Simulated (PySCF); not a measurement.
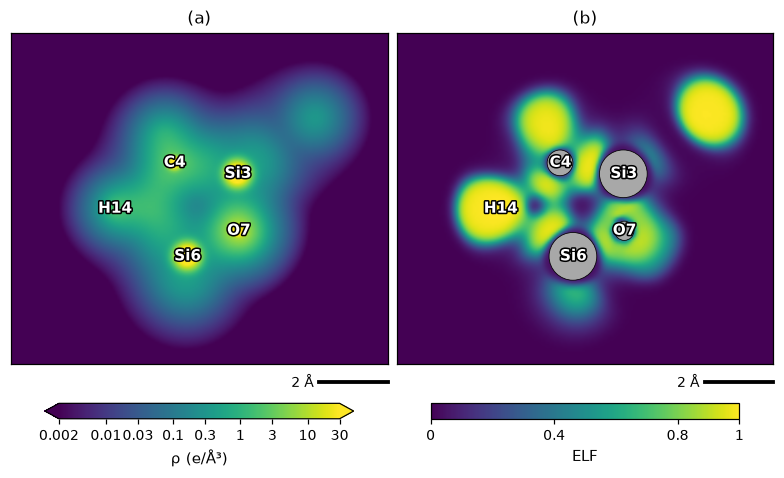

C₃H₉NOSi₂. (a) total electron density; (b) ELF on the plane of atoms Si3, O7 and Si6. Grey discs cover the atomic cores in the ELF map.

Geometry: PBE0-D3(BJ)/def2-SVP.

Computed with CAM-B3LYP/def2-SVPD, SCF density, gas phase (PySCF).

| atom | x (Å) | y (Å) | z (Å) |
| --- | --- | --- | --- |
| C | 3.2014 | -0.7146 | 0.4272 |
| N | 2.0637 | -0.3185 | 0.8027 |
| Si | 0.6889 | -0.1360 | -0.2699 |
| C | -0.8300 | -0.9878 | 0.4593 |
| C | -2.0453 | -0.0602 | 0.2292 |
| Si | -1.3896 | 1.7183 | 0.2664 |
| O | 0.1873 | 1.4585 | -0.2585 |
| H | 4.0306 | -0.8157 | 1.1530 |
| H | 3.4606 | -0.9840 | -0.6209 |
| H | 1.0565 | -0.5416 | -1.6648 |
| H | -1.0000 | -2.0046 | 0.0708 |
| H | -0.6250 | -1.0942 | 1.5389 |
| H | -2.4735 | -0.2328 | -0.7734 |
| H | -2.8564 | -0.2478 | 0.9509 |
| H | -2.0978 | 2.6404 | -0.6679 |
| H | -1.3900 | 2.3178 | 1.6347 |

What do the fields say about this system?

The plane passes through Si, C, O and H nuclei. Si–O (1.67 Å): ρ is about 1.1 e/Å³ halfway; the ELF peaks at about 0.90 between the atoms (a polar covalent bond). C–Si (1.89 Å): the density is about 0.98 e/Å³ at the midpoint; the ELF peaks at about 0.95 between the atoms: a shared electron pair. The ELF also peaks beside O7, away from the bonds: lone-pair regions.

Run time: the TDDFT CAM-B3LYP/def2-SVPD run behind this (16 atoms in its input) took 6 min (wall time) on one thread of Arm Neoverse N1, with a peak memory of 1.1 GiB. The host was shared with other jobs.
